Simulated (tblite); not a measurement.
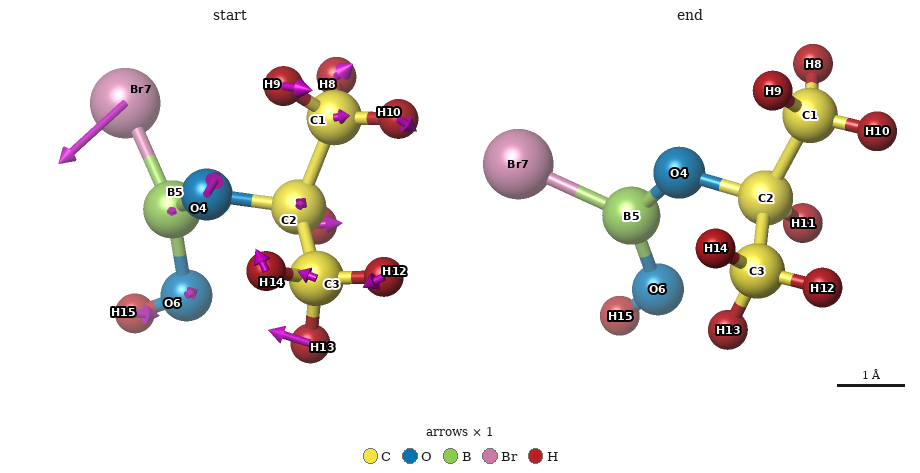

The structure of C$_{3}$H$_{8}$BBrO$_{2}$ before (left) and after (right) a relaxation, at one scale. The purple arrows give the displacements, at their true length.

Style: ball-and-stick. Shown from a free direction.

These are results of tblite 0.8.0, GFN2-xTB geometry optimisation, gas phase, not measurements. 

### What changed between the two?

Br7 moves most after the best rigid fit: 1.46 Å. Largest moves by element: Br 1.46 Å, H 0.67 Å, O 0.65 Å, C 0.31 Å, B 0.12 Å. Among the contacts that change: O4–B5 1.468 → 1.326 Å, B5–O6 1.454 → 1.345 Å, B5–Br7 1.996 → 1.909 Å, O6–H15 1.005 → 0.957 Å. Among the angles between lasting bonds that change: C2–O4–B5 110.3° → 125.6°, B5–O6–H15 111.6° → 119.2°, O4–B5–O6 118.4° → 124.4°. Among other motions, groups turn about O4–B5 by about 65°, B5–O6 by about 40°, C2–O4 by about 40°. Over 71 geometry steps the energy falls by 1.582 eV. The run took 0.38 s on 1 thread of Arm Neoverse V2 (shared host).
